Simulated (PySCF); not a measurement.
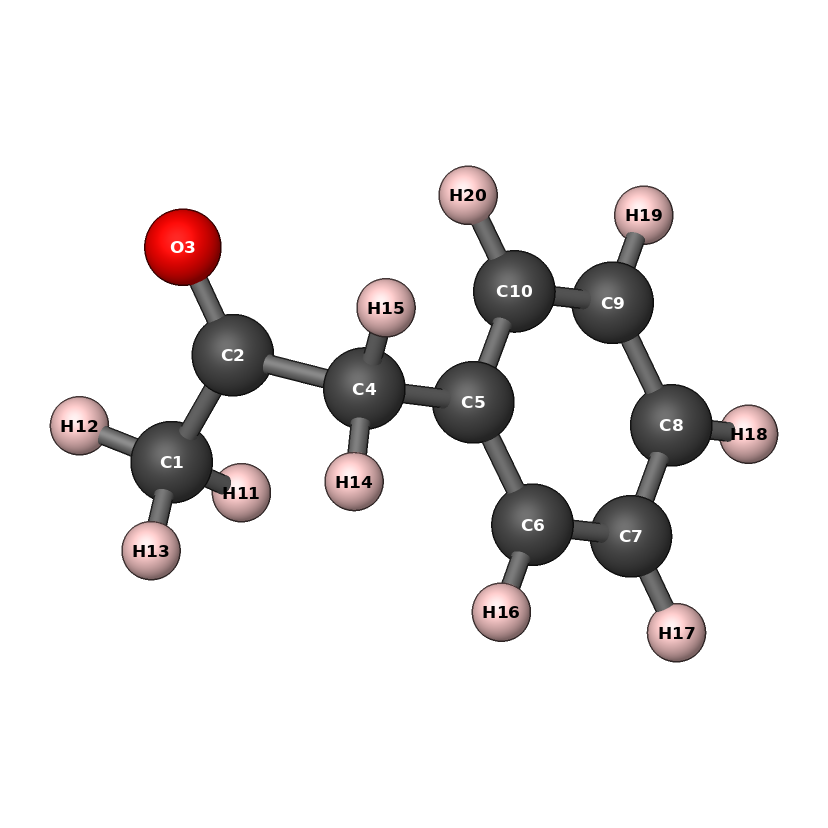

Computed geometry: PBE0-D3(BJ)/def2-SVP optimisation. No frequency run is at hand to confirm it as a minimum. Properties computed with GIAO PBE0/pcSseg-1 NMR shielding, non-relativistic, gas phase (PySCF 2.14.0). Principal shieldings σ11 ≤ σ22 ≤ σ33, span Ω = σ33 − σ11, skew κ = 3(σiso − σ22)/Ω.

Give the shielding tensors of the O atoms.

```
atom     σ11     σ22    σ33    σiso       Ω     κ
  O3  −948.6  −419.6  295.4  −357.6  1244.1  0.15
```

Shieldings and span in ppm.

Time and hardware: the PBE0/pcSseg-1 NMR shielding run behind this (20 atoms in its input) took 39 s of wall time on one thread (processor not recorded).
